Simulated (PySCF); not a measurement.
C$_{5}$H$_{11}$BO$_{3}$Si

Input

```
{"job": {"kind": "nmr", "xc": "PBE0", "basis": "pcSseg-1"}, "charge": 0, "multiplicity": 1}
C      3.213919    -0.858163    -0.299056
C      2.090275    -0.049586    -0.933880
O      0.843612    -0.488546    -0.425474
B     -0.172396     0.331219    -0.126115
O     -0.073979     1.698303    -0.333596
C     -1.129557     2.487251     0.103113
O     -2.411928     1.942290    -0.055769
C     -2.549876     0.622551     0.266176
C     -1.538898    -0.245625     0.351732
Si    -1.780255    -2.047432     0.787339
H      4.169382    -0.551565    -0.716350
H      3.228579    -0.700188     0.776374
H      3.063127    -1.917121    -0.491059
H      2.082383    -0.202503    -2.020047
H      2.218445     1.019248    -0.733834
H     -0.977444     2.717023     1.177487
H     -1.123195     3.420646    -0.472294
H     -3.596456     0.382659     0.408520
H     -1.371607    -2.911686    -0.320809
H     -0.989051    -2.373646     1.978564
H     -3.203999    -2.258185     1.078508
```

Run with:

```sh
OMP_NUM_THREADS=1 python probes_run.py task.json out
```

Geometry: GFN2-xTB.

The calculation used PBE0/pcSseg-1, SCF density, gas phase, non-relativistic in PySCF 2.14.0.

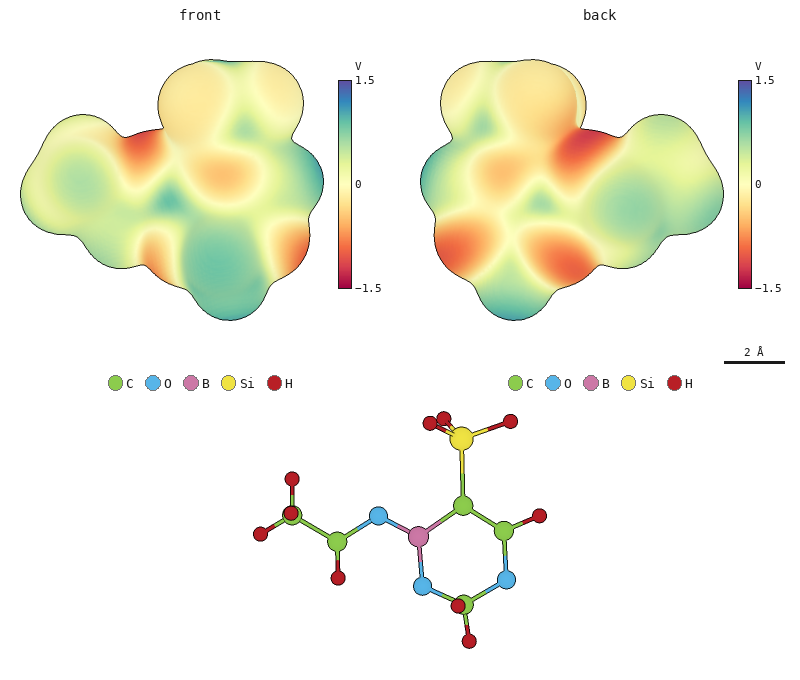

Figure 1. The molecular electrostatic potential painted on the density surface at 0.002 e/bohr³, seen from the front and from behind; red is negative and blue positive. The bare structure is drawn below in the same view.

Question: Which sites attract a positive test charge, and which a negative one?

Answer: A positive charge is drawn to the negative regions and a negative charge to the positive ones. The most negative region (about −1.1 V) lies over O3, the most positive (about +1.0 V) over H17 and H18. O3 is a likely acceptor of a hydrogen bond.

Question: How polar is the molecule by this calculation?

Answer: Its dipole moment is 1.62 D.

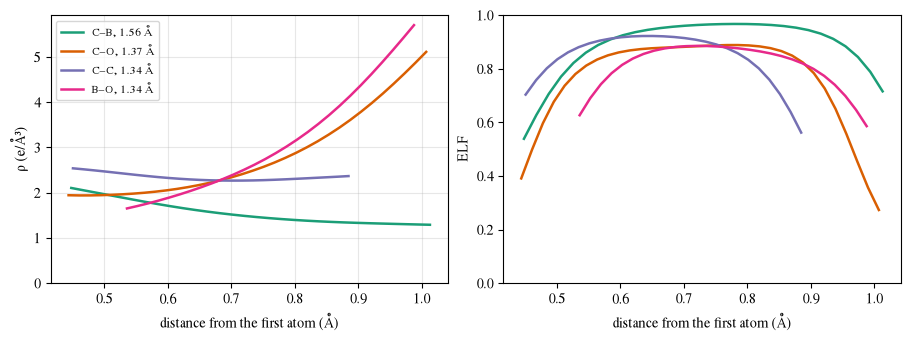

Figure 2. Electron density and electron localisation function along straight lines between neighbouring atoms. The curves leave out the atomic cores.

Question: Compare the contacts.

Answer: C–B (1.56 Å): the density is about 1.4 e/Å³ at the midpoint; the ELF peaks at about 0.95 between the atoms (a covalent bond).
C–O (1.37 Å): the density is about 2.3 e/Å³ at the midpoint, with its minimum of 1.9 e/Å³ about 0.5 Å from C; the ELF peaks at about 0.90 between the atoms, as expected for a polar covalent bond.
C–C (1.34 Å): the density is about 2.3 e/Å³ at the midpoint; the ELF peaks at about 0.90 between the atoms (a short, multiple covalent bond).
B–O (1.34 Å): the density is about 2.2 e/Å³ at the midpoint; the ELF peaks at about 0.90 between the atoms, as expected for a polar covalent bond.

Cost: the PBE0/pcSseg-1 NMR shielding run behind this (21 atoms in its input) took 1.8 min (wall time) on one thread of Arm Neoverse N1, with a peak memory of 1 GiB. The host was shared, so the time is rough.
